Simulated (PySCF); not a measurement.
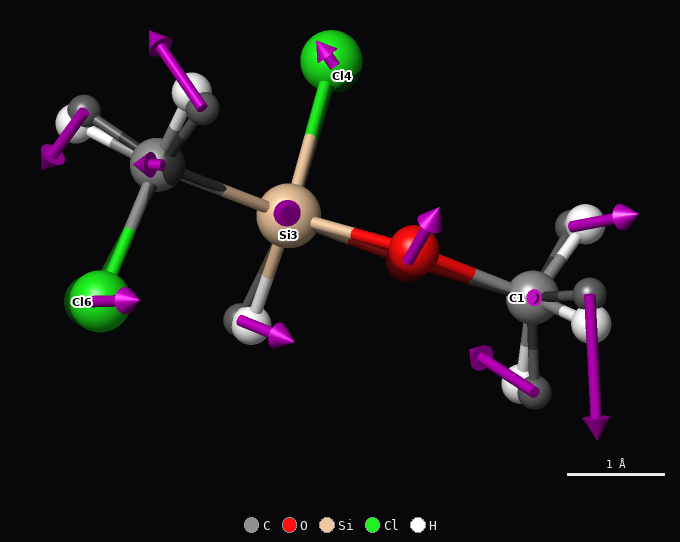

A relaxation of C₂H₆Cl₂OSi. The starting structure is drawn faded, the final one solid; purple arrows show the displacements, magnified 5 times. The two geometries are superimposed by the best rigid fit.

The picture is a ball-and-stick view, seen from a free direction.

The start comes from GFN2-xTB. Its atoms were then displaced at random by about 0.01 Å.

All numbers below come from PBE0-D3(BJ)/def2-SVP geometry optimisation, gas phase (PySCF). 

Q: Which element moves most?

A: Hydrogen: up to 0.31 Å, against 0.17 Å for chlorine.

Q: Describe the change and its energy.

A: The atom that moves furthest after the best rigid fit is an H atom (0.31 Å). By element the largest moves are H 0.31 Å, Cl 0.17 Å, O 0.16 Å, Si 0.09 Å, C 0.07 Å. Near-neighbour distances that change, for instance: Cl–Si 2.007 → 2.074 Å, C–Si 1.919 → 1.870 Å, O–Si 1.601 → 1.643 Å, C–H 1.070 → 1.100 Å. Bond angles that change, for instance: C–O–Si 130.8° → 126.4°, O–Si–C 103.0° → 107.2°, H–C–H 111.5° → 108.2°. Among other motions, groups turn about C–O by about 20°. The energy falls by 0.186 eV in 14 geometry steps. The run took 98 s on 1 thread of Arm Neoverse V1 (shared host).
